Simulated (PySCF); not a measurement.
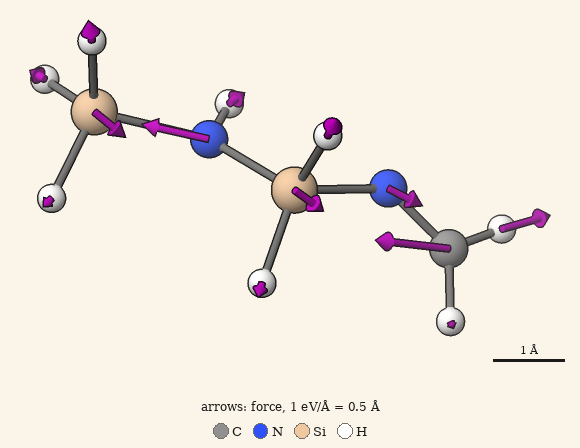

Starting geometry of CH8N2Si2 with the computed forces as purple arrows. A ball-and-stick model, seen from a free direction.

The start comes from GFN2-xTB. Its atoms were then displaced at random by about 0.01 Å.

All numbers below come from PBE0-D3(BJ)/def2-SVP geometry optimisation, gas phase (PySCF). 

**What follows when this structure is relaxed?**

It isn't relaxed: the largest force vector, on the C atom, is 2.78 eV/Å. The final displacements have little in common with the starting forces (cosine between the two patterns −0.02). After 17 geometry steps the energy has fallen by 28.9 kJ/mol. An H atom moves most after the best rigid fit: 1.88 Å. Largest moves by element: H 1.88 Å, N 0.99 Å, C 0.65 Å, Si 0.55 Å. Some distances before and after: C–H 1.053 → 1.107 Å, H–Si 1.443 → 1.490 Å, N–Si 1.687 → 1.732 Å, H–Si 1.474 → 1.500 Å. Bond angles that change, for instance: C–N–Si 134.5° → 124.0°, N–Si–N 101.2° → 111.6°, N–Si–H 115.7° → 108.9°.

Time and hardware: a run of the PBE0-D3(BJ)/def2-SVP geometry optimisation behind this (13 atoms in its input) took 1.7 min (wall time) on one thread of Arm Neoverse V1, with a peak memory of 0.51 GiB. The host was shared with other jobs.
